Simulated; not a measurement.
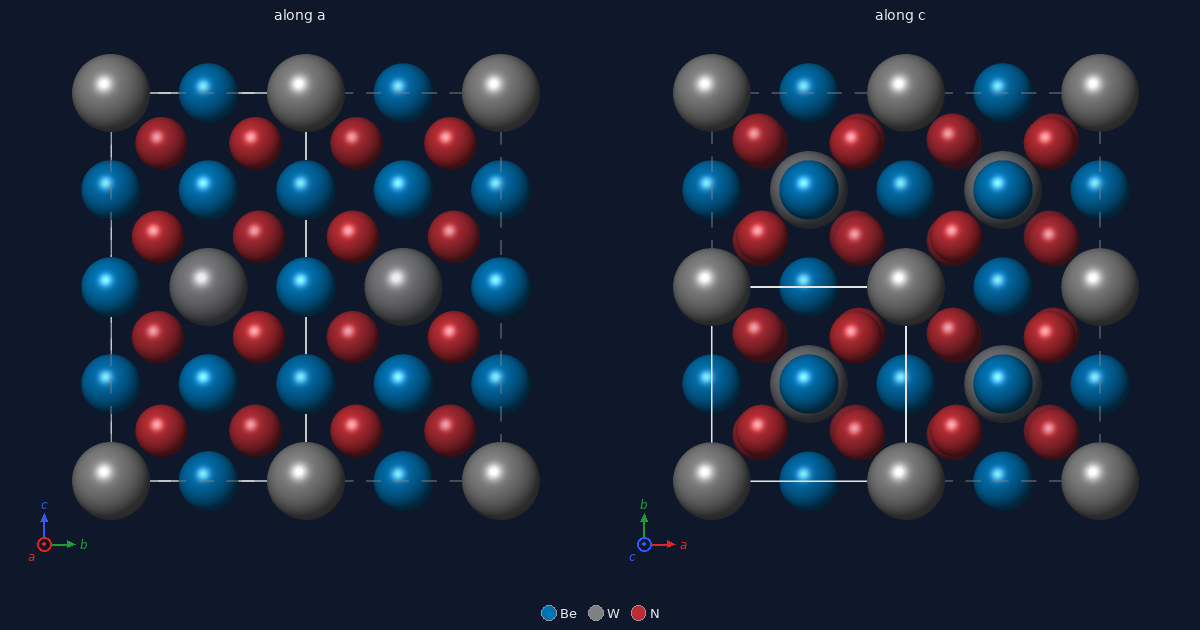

The crystal in a spheres-only representation, seen along the a axis and along the c axis. One conventional unit cell is drawn solid; the view covers 2×2×1 cells.

Be₃WN₄, space group I-42m (No. 121), a = 4.17 Å, b = 4.17 Å, c = 8.31 Å, α = 90.00°, β = 90.00°, γ = 90.00°.

Setup: DFT PBE, scalar-relativistic, plane waves, PAW; E_cut = 420 eV, k-points about 0.27 Å⁻¹ apart, no spin polarisation.

> How large a gap does the method give, if there is one?

An insulator at this level, with a gap of 3.19 eV on the k-mesh (the true edges may lie between mesh points, so the gap can be somewhat smaller).

The model was built from a structure type filled with these elements by a generator (whether the compound takes this form wasn't checked). The picture shows the end point of a geometry optimisation with the program, DFT PBE, scalar-relativistic, plane waves, PAW.

Cost: the PBE cell relaxation behind this (8 atoms in its input) took 44 s (wall time) on one thread of Arm Neoverse V1, with a peak memory of 0.38 GiB. The host was shared with other jobs. The program was a development build.
